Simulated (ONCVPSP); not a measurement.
**Chlorine: generating and testing an ONCV potential**

Do these settings give a usable potential? It is generated, then checked for transferability, scattering, ghosts and hardness.

Program: ONCVPSP 4.0.1.1 (patched build). Reference atom: PBE, scalar-relativistic, spherical and spin-unpolarised. All values are calculated.

**1. The atom and the settings**

Typed settings, in words:

- element: chlorine (Cl, Z = 17)
- type: optimised norm-conserving Vanderbilt (ONCV)
- frozen core: [Ne]
- valence charge: 7
- reference configuration: 3s2 3p5
- partial waves: 3s: rc 1.45 bohr, ncon 3, nbas 7, qcut 4.6 1/bohr, 2 projectors, debl 2.8 Ha; 3p: rc 1.05 bohr, ncon 4, nbas 7, qcut 8.4 1/bohr, 2 projectors, debl 2.1 Ha
- local potential: polynomial inside 0.75 bohr (lpopt 5, dvloc0 6 Ha)
- core correction: polynomial model core, fcfact 0.4

**2. Generation**

Cl.dat

```
# ATOM AND REFERENCE CONFIGURATION
# atsym  z   nc   nv     iexc    psfile
  Cl 17.00    3    2        4      upf
#
#   n    l    f
    1    0    2.00
    2    0    2.00
    2    1    6.00
    3    0    2.00
    3    1    5.00
#
# PSEUDOPOTENTIAL AND OPTIMIZATION
# lmax
    1
#
#   l,   rc,      ep,       ncon, nbas, qcut
    0    1.45    0.00    3    7    4.60
    1    1.05    0.00    4    7    8.40
#
# LOCAL POTENTIAL
# lloc, lpopt,  rc(5),   dvloc0
    4    5    0.75    6.00
#
# VANDERBILT-KLEINMAN-BYLANDER PROJECTORs
# l, nproj, debl
    0    2    2.80
    1    2    2.10
#
# MODEL CORE CHARGE
# icmod, fcfact, rcfact
    1    0.40    0.00
#
# LOG DERIVATIVE ANALYSIS
# epsh1, epsh2, depsh
   -2.00    5.00    0.02
#
# OUTPUT GRID
# rlmax, drl
    6.00    0.01
#
# TEST CONFIGURATIONS
# ncnf
    4
# nvcnf
#   n    l    f
    2
    3    0    2.00
    3    1    4.00
#
    2
    3    0    2.00
    3    1    3.00
#
    2
    3    0    2.00
    3    1    2.00
#
    2
    3    0    1.00
    3    1    6.00
#
```

Started as:

```sh
$ oncvpsp.x < Cl.dat > Cl.out
```

What the program wrote to Cl.out (without the consistency checks and plot data):

```text
ONCVPSP  (Optimized Norm-Conservinng Vanderbilt PSeudopotential)
scalar-relativistic version 4.0.1.1, modified

#   n    l    f        energy (Ha)
    1    0    2.00    -1.0110868E+02
    2    0    2.00    -9.2864454E+00
    2    1    6.00    -7.0422518E+00
    3    0    2.00    -7.6041725E-01
    3    1    5.00    -3.1586689E-01

Reference configufation results
  iterations    23
  all-electron total energy (Ha)   -4.61433302D+02

Begin loop to  construct optimized pseudo wave functions
and semi-local pseudopoentials for all angular momenta

   Wellstate for l =  0  n =  5
     eigenvalue =   2.0396
     asymptotic potential =   2.5396
     half-point radius =  3.5228

Calculating optimized projector #   1

 for l=   0

    Fraction of norm inside rc  0.499224
    Optimizing pswf for qcut=   4.60 a_B^-1,  ecut=  10.60 Ha
    Residual kinetic energy error=  2.81D-03 Ha

    Energy error per electron        Cutoff
         Ha          eV             Ha
         0.01000     0.27211        8.24
         0.00100     0.02721       21.05
         0.00010     0.00272       67.18

Calculating optimized projector #   2

 for l=   0

    Fraction of norm inside rc  0.081760
    Optimizing pswf for qcut=   4.60 a_B^-1,  ecut=  10.60 Ha
    Residual kinetic energy error=  5.10D-03 Ha

    Energy error per electron        Cutoff
         Ha          eV             Ha
         0.01000     0.27211        9.39
         0.00100     0.02721       19.06
         0.00010     0.00272       45.96
         0.00001     0.00027       76.23

   Wellstate for l =  1  n =  4
     eigenvalue =   1.7841
     asymptotic potential =   2.2841
     half-point radius =  2.4537

Calculating optimized projector #   1

 for l=   1

    Fraction of norm inside rc  0.131654
    Optimizing pswf for qcut=   8.39 a_B^-1,  ecut=  35.17 Ha
    Residual kinetic energy error=  1.99D-03 Ha

    Energy error per electron        Cutoff
         Ha          eV             Ha
         0.01000     0.27211        6.64
         0.00100     0.02721       63.07
         0.00010     0.00272      129.04
         0.00001     0.00027      181.74

Calculating optimized projector #   2

 for l=   1

    Fraction of norm inside rc  0.112862
    Optimizing pswf for qcut=   8.39 a_B^-1,  ecut=  35.17 Ha
    Residual kinetic energy error=  1.42D-02 Ha

    Energy error per electron        Cutoff
         Ha          eV             Ha
         0.01000     0.27211       40.80
         0.00100     0.02721      158.10
         0.00010     0.00272      189.63
         0.00001     0.00027      256.58

Construct Vanderbilt / Kleinmman-Bylander projectors

B matrix Hermiticity error, ll=   0
   1   2   -1.8178E-04

  Orthonormal projector coefficients  9.7169E+00  1.8877E+00

B matrix Hermiticity error, ll=   1
   1   2    1.2277E-04

  Orthonormal projector coefficients -3.0673E+01  3.5357E+00

Model core correction analysis
  based on d2Exc/dn_idn_j

d2excae - all-electron derivatives

   -2.295491D-02   -1.537048D-02
   -1.612903D-02   -1.095668D-02

d2excps - pseudofunction derivatives with no core correction

   -2.487852D-02   -1.669331D-02
   -1.745053D-02   -1.194692D-02

rms 2nd derivative error    1.429781E-03

Polynomial model core charge

d2excps - pseudofunction derivatives with core correction

   -2.184161D-02   -1.520831D-02
   -1.596677D-02   -1.117922D-02

rms 2nd derivative error    5.791371E-04

Pseudoatom total energy  -15.014079

Diagnostic tests using Vanderbilt-Kleinman-Bylander pseudopotentials
  1 or more projectors used as specified by nproj input data

   l    rcore       rmatch      e in        delta e   norm test  slope test

   0   1.4557012   1.4998995  -0.7604173   0.0000956   1.0000713   1.0004335
   0   1.4557012   1.4998995   2.0395827  -0.0000050   1.0003033   1.0003033

   1   1.0538560   1.0858534  -0.3158669   0.0000153   1.0000658   1.0000511
run_diag: lschvkbbe ERROR   2   2   1  60  1.78413310E+00  1.55571979E+00
   1   1.0538560   1.0858534   1.7841331  -0.2284133   0.0490582   0.0677370

 Testing for bound ghosts
   n   l    E NL Schr. Eq   E Basis Diag.   E Cutoff

   1   0       -0.760322       -0.757453     88.34

       1                       -4.700658    197.68  WARNING - GHOST(-)
   2   1       -0.315852       -0.215090    197.68

 Testing for highly-localized positive-energy ghosts
       l    <radius>/rc     E Basis Diag.   E Cutoff

       0        0.921419        6.461751     88.34  WARNING - GHOST(+)

Test configuration 0

   n   l     f        eae           eps        diff
   1   0  2.0000 -101.10868280
   2   0  2.0000   -9.28644538
   2   1  6.0000   -7.04225176
   3   0  2.0000   -0.76041725   -0.76032170    9.56D-05
   3   1  5.0000   -0.31586689   -0.31585157    1.53D-05

    Total energies and differences
      AE_ref= -4.61433302D+02  AE_tst= -4.61433302D+02  dif=  0.00D+00
      PS_ref= -1.50140791D+01  PS_tst= -1.50140791D+01  dif= -8.88D-15
      PSP excitation error=  8.88D-15

Test configuration 1

   n   l     f        eae           eps        diff
   1   0  2.0000 -101.58997250
   2   0  2.0000   -9.75782389
   2   1  6.0000   -7.51474620
   3   0  2.0000   -1.17943899   -1.17939255    4.64D-05
   3   1  4.0000   -0.71388463   -0.71369042    1.94D-04

    Total energies and differences
      AE_ref= -4.61433302D+02  AE_tst= -4.60923400D+02  dif=  5.10D-01
      PS_ref= -1.50140791D+01  PS_tst= -1.45042114D+01  dif=  5.10D-01
      PSP excitation error=  3.52D-05

Test configuration 2

   n   l     f        eae           eps        diff
   1   0  2.0000 -102.16287788
   2   0  2.0000  -10.31132582
   2   1  6.0000   -8.07035097
   3   0  2.0000   -1.65066312   -1.65053558    1.28D-04
   3   1  3.0000   -1.16439521   -1.16353500    8.60D-04

    Total energies and differences
      AE_ref= -4.61433302D+02  AE_tst= -4.59988241D+02  dif=  1.45D+00
      PS_ref= -1.50140791D+01  PS_tst= -1.35694514D+01  dif=  1.44D+00
      PSP excitation error=  4.34D-04

Test configuration 3

   n   l     f        eae           eps        diff
   1   0  2.0000 -102.81896836
   2   0  2.0000  -10.93703232
   2   1  6.0000   -8.69929363
   3   0  2.0000   -2.16371979   -2.16314908    5.71D-04
   3   1  2.0000   -1.65791535   -1.65545743    2.46D-03

    Total energies and differences
      AE_ref= -4.61433302D+02  AE_tst= -4.58580469D+02  dif=  2.85D+00
      PS_ref= -1.50140791D+01  PS_tst= -1.21631391D+01  dif=  2.85D+00
      PSP excitation error=  1.89D-03

Test configuration 4

   n   l     f        eae           eps        diff
   1   0  2.0000 -101.15939060
   2   0  2.0000   -9.33659213
   2   1  6.0000   -7.09176892
   3   0  1.0000   -0.78450552   -0.78518033   -6.75D-04
   3   1  6.0000   -0.33585091   -0.33597272   -1.22D-04

    Total energies and differences
      AE_ref= -4.61433302D+02  AE_tst= -4.60986679D+02  dif=  4.47D-01
      PS_ref= -1.50140791D+01  PS_tst= -1.45672137D+01  dif=  4.47D-01
      PSP excitation error= -2.42D-04
```

It took 3.3 s on 1 thread of Neoverse-N1, shared host.

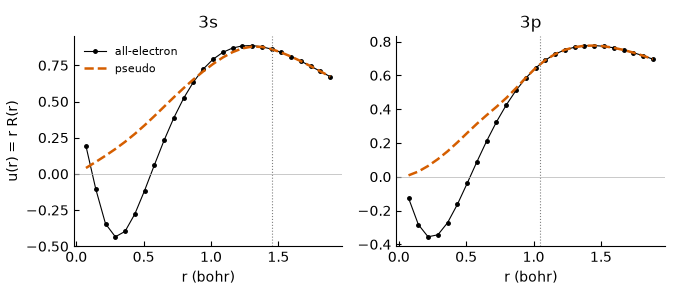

Bound waves of the atom and their pseudo partners (3s, 3p), with the matching radii dotted. The curves join 26 sampled radii.

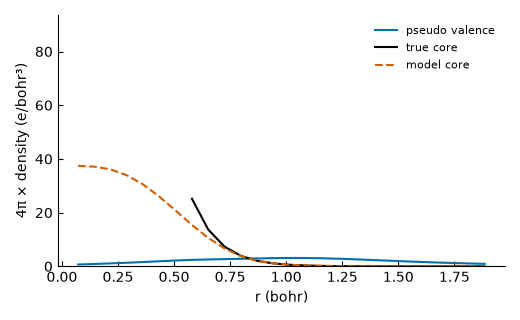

Valence density, true core and model core. The true core is left out near the nucleus, where the program caps it.

**3. The configuration tests of the same run**

The tests as a table, with energies relative to 3s2 3p5.

```csv
valence configuration,charge,ΔE all-electron (eV),error AE − PS (meV)
3s2 3p4,+1,13.875,+1.0
3s2 3p3,+2,39.322,+12
3s2 3p2,+3,77.629,+51
3s1 3p6,0,12.153,-6.6
```

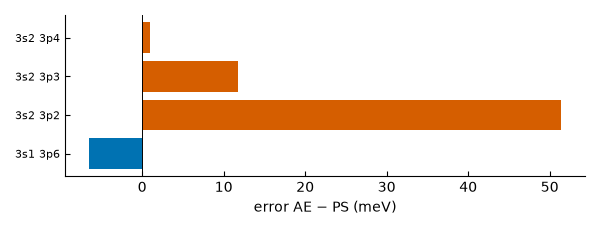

Error of the potential in each test configuration.

**4. Scattering by logarithmic derivatives**

Taken from the files of the generation run. The phase is arctan(r·R′/R) of the radial function R, unwrapped, with energies in Ha. A pole is an energy at which the radial function vanishes at the test radius. The pseudo phase is shifted by a multiple of π to meet the all-electron one at the reference energy. Levels narrower than the energy grid can be missing from the poles. The last column is the largest difference on the grid between −0.5 and +0.5 Ha.

| channel | radius (bohr) | reference (Ha) | poles AE | poles PS | window around the reference with phases within 0.05 rad (Ha) | largest difference near zero (rad) |
| --- | --- | --- | --- | --- | --- | --- |
| s | 1.47 | -0.76 | 1.81 | 1.81 | below 4.9 | 0.000 |
| p | 1.07 | -0.32 | none | none | the whole range | 0.000 |

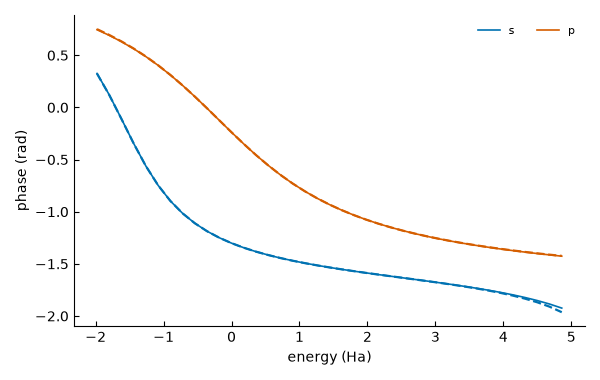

All-electron (solid) and pseudo (dashed) phases against energy.

**5. Convergence and ghost test**

Read off the output, the cutoffs (Ha) at which the residual kinetic energy of the hardest occupied pseudo-wave falls to 1 and 0.1 mHa per electron: 63 Ha and 129 Ha.

The program's own ghost test: GHOST(-) flagged for p at -127.9 eV; GHOST(+) flagged for s at 175.8 eV.

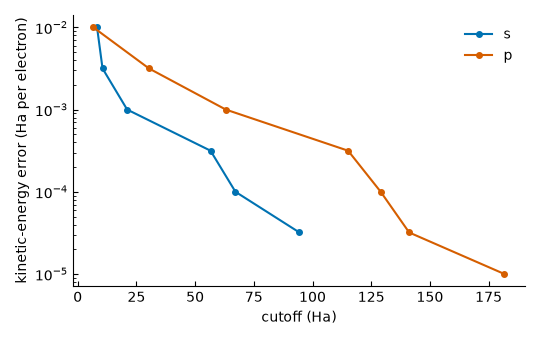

Convergence profile of the first projector's wave in each channel.

**6. Outcome**

| quantity | value |
| --- | --- |
| cutoffs for 1 and 0.1 mHa per electron, occupied waves | 63 Ha and 129 Ha |
| bound ghosts | p at -127.91 eV |
| GHOST(+) flags | s at 176 eV |
| largest test error (AE − PS) | +51 meV, for 3s2 3p2 |
| largest phase difference near zero energy, channels read | 0.000 rad |
| rms error of d²Exc/dn², without and with the model core | 1.43 and 0.58 mHa |

What this shows: It has a bound ghost (p), a state that the atom doesn't have, and that rules the file out. By total energies transferability is fair: the largest error is 51 meV on 77.6 eV, for 3s2 3p2. That test lies far up in energy; among those under 40 eV, nearer to bonding, the largest error is 12 meV. By its cutoff, 63 Ha for the looser tolerance, it is hard. At the looser tolerance the 3p wave is the slowest; 3s needs 21 Ha. Near zero energy the phases of the channels with partial waves agree within 0.001 rad. The program also flags highly localised states, GHOST(+) (s).
